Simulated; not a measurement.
# States layer by layer in F/Ta(110)

The density of states of F/Ta(110), projected onto the atoms of each layer (PBE-D3(BJ), 6 × 6 k-points in the plane). Symbols along the top name the layers, the dashed line is the Fermi level. The brightest or darkest 1 % of values share one colour.

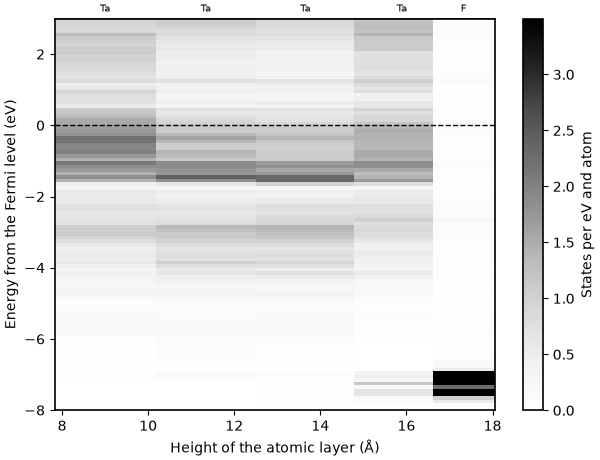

Within 1 eV of the Fermi level the Ta layer at 9.0 Å has the most states, 1.46 per eV and atom, and the F layer at 17.3 Å the fewest, 0.06. There is one F atom to 15.5 Å² of surface. F sits on the upper face alone, in hollows; whether it would rather sit elsewhere isn't told here. The lower face is bare. Only some of the empty bands were computed, so the map stops below the last of them and may lack states near its top. Spin–orbit coupling is left out.

Measured cost: 9.5 min on 4 threads of Arm Neoverse N1, shared host (relaxation of atoms and DOS, PBE-D3(BJ), Ta8F, 18 atoms, k-mesh 6×6×1, cutoff 420 eV).
